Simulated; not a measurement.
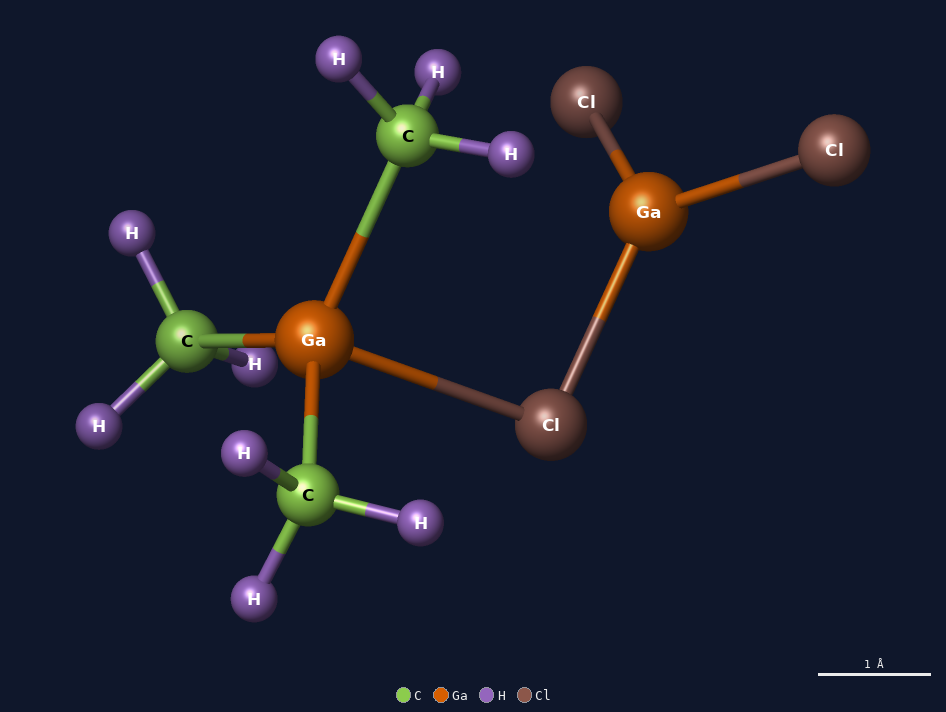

Starting geometry of the run.

The calculation was set up as follows.

```yaml
crystal:
  periodic: [false, false, false]
  atoms:
    - {symbol: C, position_ang: [0.152800, 0.447700, -2.526800]}
    - {symbol: Ga, position_ang: [-0.251200, -0.280400, -0.671000]}
    - {symbol: C, position_ang: [1.411200, -0.770500, 0.463400]}
    - {symbol: C, position_ang: [-2.022300, -1.083100, -0.056700]}
    - {symbol: H, position_ang: [0.733600, -0.272700, -3.113000]}
    - {symbol: H, position_ang: [0.737200, 1.374000, -2.482600]}
    - {symbol: H, position_ang: [-0.765000, 0.654200, -3.090400]}
    - {symbol: H, position_ang: [1.929400, -1.705300, 0.225600]}
    - {symbol: H, position_ang: [1.123000, -0.858300, 1.534200]}
    - {symbol: H, position_ang: [2.165200, 0.031300, 0.384000]}
    - {symbol: H, position_ang: [-2.711300, -1.239800, -0.892300]}
    - {symbol: H, position_ang: [-2.529300, -0.436900, 0.669100]}
    - {symbol: H, position_ang: [-1.874300, -2.054900, 0.424500]}
    - {symbol: Cl, position_ang: [2.368800, 2.357000, 2.601000]}
    - {symbol: Ga, position_ang: [0.534100, 1.442600, 2.283600]}
    - {symbol: Cl, position_ang: [-0.529300, 0.493900, 3.792200]}
    - {symbol: Cl, position_ang: [-0.472700, 1.901300, 0.455100]}
basis:
  gaussian: {orbitals: def2-SVP}
hamiltonian: {xc: pbe, dispersion: d4}
relax: {f_tol: 0.03, max_steps: 250}
```

Command:

```sh
dft run in.yaml --threads 11 --pin off --events-out ev --progress --plain --max-ram 120832MiB --backend cuda --devices 0, --max-vram 75GiB
```

What the program printed (its end):

```
mean field -145523.85766081 eV, -5347.9031294211 hartree, gradient 2.1e-5 eV, S^2 0.000000; 1 other end points of the search recorded, 0 dependent functions left out
the calculation of the forces begins
reference -145523.85771172 eV, -5347.9031312921 hartree; 70, 70 occupied and 135, 135 virtual orbitals, 2291 factors
Total energy: -145524.47960472 eV, -5347.9259854384 hartree
Atom 0 at     0.301735     0.314618    -2.470161 Å, force     0.002905    -0.002169    -0.008475 eV/Å
Atom 1 at    -0.770148     0.138544    -0.840500 Å, force    -0.017622     0.001312     0.005442 eV/Å
Atom 2 at     1.566763    -0.421146     0.833497 Å, force     0.029491     0.012593     0.010914 eV/Å
Atom 3 at    -2.065894    -1.058245     0.004844 Å, force    -0.005982     0.005003    -0.000760 eV/Å
Atom 4 at     0.705930    -0.666690    -2.786849 Å, force     0.000721    -0.001881    -0.000142 eV/Å
Atom 5 at     1.132634     1.026231    -2.304073 Å, force    -0.003167    -0.003951     0.001533 eV/Å
Atom 6 at    -0.337899     0.709241    -3.286464 Å, force    -0.002876     0.000587     0.009422 eV/Å
Atom 7 at     0.871431    -1.193356     0.433335 Å, force    -0.009505    -0.005330    -0.011245 eV/Å
Atom 8 at     2.262050    -0.985119     1.490832 Å, force    -0.015681     0.013946    -0.003566 eV/Å
Atom 9 at     2.162668     0.023467     0.013144 Å, force    -0.010547    -0.002184     0.010993 eV/Å
Atom 10 at    -3.087366    -0.741638    -0.292886 Å, force     0.023442     0.001247     0.002736 eV/Å
Atom 11 at    -1.977889    -0.967457     1.106062 Å, force    -0.001333    -0.001713    -0.010383 eV/Å
Atom 12 at    -1.912732    -2.109204    -0.309394 Å, force     0.000024     0.007054     0.005507 eV/Å
Atom 13 at     1.949456     2.598230     2.719326 Å, force    -0.005055    -0.005613    -0.001864 eV/Å
Atom 14 at     0.721424     0.957087     1.993366 Å, force     0.007329    -0.003720    -0.005077 eV/Å
Atom 15 at    -0.804278     0.234753     3.390584 Å, force     0.000165    -0.001859    -0.006504 eV/Å
Atom 16 at    -0.717985     2.140784     0.305238 Å, force     0.007690    -0.013324     0.001469 eV/Å
Dipole moment:    -0.176780    -0.682379    -1.200145 e Å
```

Time and hardware: the run behind this (17 atoms in its input) needed 13 s of wall time on one NVIDIA H100 GPU, with 11 threads of AMD EPYC 7R13. The host was shared, so the time is rough. The program was a development build.
